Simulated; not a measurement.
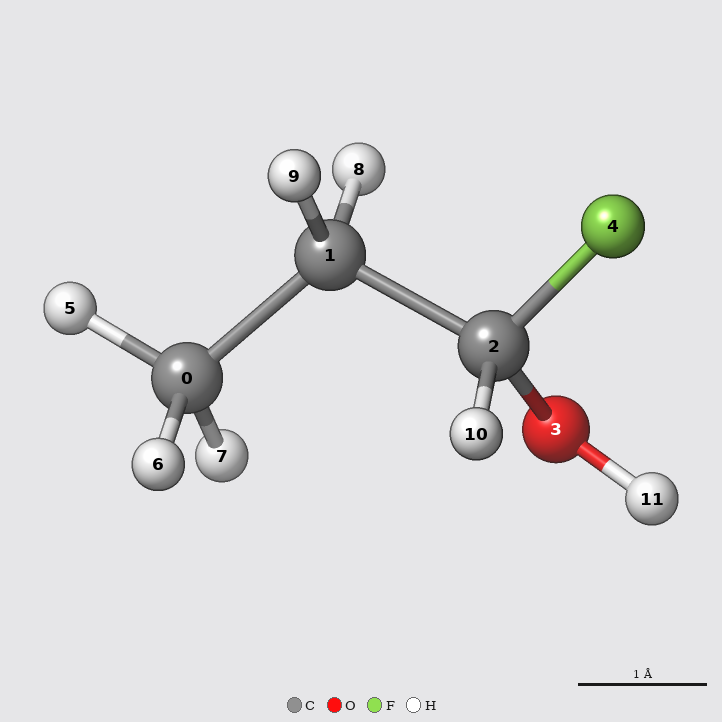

Starting geometry of the run. Atoms are numbered from 0, in the order of the input.

Input:

```yaml
crystal:
  periodic: [false, false, false]
  atoms:
    - {symbol: C, position_ang: [-0.927204, 1.003310, 0.520684]}
    - {symbol: C, position_ang: [0.307406, 0.635984, -0.282747]}
    - {symbol: C, position_ang: [0.696993, -0.807981, -0.115969]}
    - {symbol: O, position_ang: [-0.281773, -1.612231, -0.654134]}
    - {symbol: F, position_ang: [1.896394, -1.035249, -0.779870]}
    - {symbol: H, position_ang: [-1.174299, 2.058245, 0.389859]}
    - {symbol: H, position_ang: [-0.771645, 0.830797, 1.589511]}
    - {symbol: H, position_ang: [-1.787685, 0.410760, 0.206559]}
    - {symbol: H, position_ang: [0.145499, 0.808280, -1.350767]}
    - {symbol: H, position_ang: [1.163877, 1.243686, 0.019886]}
    - {symbol: H, position_ang: [0.895568, -1.061043, 0.935336]}
    - {symbol: H, position_ang: [-0.086131, -2.529758, -0.444348]}
basis:
  gaussian: {orbitals: "6-31G*"}
magnetization: {spin_polarized: true, initial_magnetization: 0}
hamiltonian: {xc: {name: r2SCAN}}
md: {timestep: 0.5 fs, n_steps: 20, ensemble: nvt_langevin, temperature: 1000, initial_velocities: maxwell_boltzmann, friction: 0.01, seed: 534}
```

Command:

```sh
dft run in.yaml --threads 4 --pin off --events-out ev --progress --plain --max-ram 10444MiB
```

Output (its end):

```
mean field -7983.95580710 eV, -293.4049641912 hartree, gradient 3.4e-5 eV, S^2 0.000000; 1 other end points of the search recorded, 0 dependent functions left out
the calculation of the forces begins
reference -7983.95581375 eV, -293.4049644357 hartree; 21, 21 occupied and 68, 68 virtual orbitals, 1076 factors
md step    20: t =    10.00 fs  T =   670.2 K  F+E_penalty+E_count = -7983.95580710 eV  E_kin = 1.039491 eV  (33 SCF iters)
Total energy: -7983.95581375 eV, -293.4049644357 hartree
Atom 0 at    -0.949843     0.958800     0.546742 Å, force     1.204685     2.943307    -3.343099 eV/Å
Atom 1 at     0.302555     0.656516    -0.378578 Å, force     0.413593     1.366031     3.023109 eV/Å
Atom 2 at     0.699643    -0.732311    -0.053716 Å, force     0.989310     0.928860    -1.779863 eV/Å
Atom 3 at    -0.173782    -1.569863    -0.589945 Å, force    -2.916588    -2.297977     0.341535 eV/Å
Atom 4 at     1.826931    -1.085231    -0.775060 Å, force     2.506395     0.483002     0.120097 eV/Å
Atom 5 at    -1.274807     2.035118     0.284137 Å, force     0.433893    -1.351213     0.992996 eV/Å
Atom 6 at    -0.771497     0.794074     1.578587 Å, force     0.078601    -0.119576     1.100457 eV/Å
Atom 7 at    -1.688194     0.355873     0.107715 Å, force    -1.552913    -1.187334     0.041669 eV/Å
Atom 8 at     0.127327     0.895267    -1.419513 Å, force    -0.147561    -0.434883    -0.378134 eV/Å
Atom 9 at     1.194921     1.226706    -0.030392 Å, force    -0.532323     0.297212    -0.309896 eV/Å
Atom 10 at     0.929598    -0.853785     1.003760 Å, force     0.042738    -0.171757     0.515468 eV/Å
Atom 11 at     0.254305    -2.425397    -0.427640 Å, force    -0.519829    -0.455671    -0.324338 eV/Å
Dipole moment:    -0.048787    -0.032770     0.269420 e Å
```

The calculation finished and met its thresholds.

The run behind this (12 atoms in its input) needed 25 s (wall time) on 4 threads of Intel Xeon 6975P-C. The host was shared with other jobs. The program was a development build.
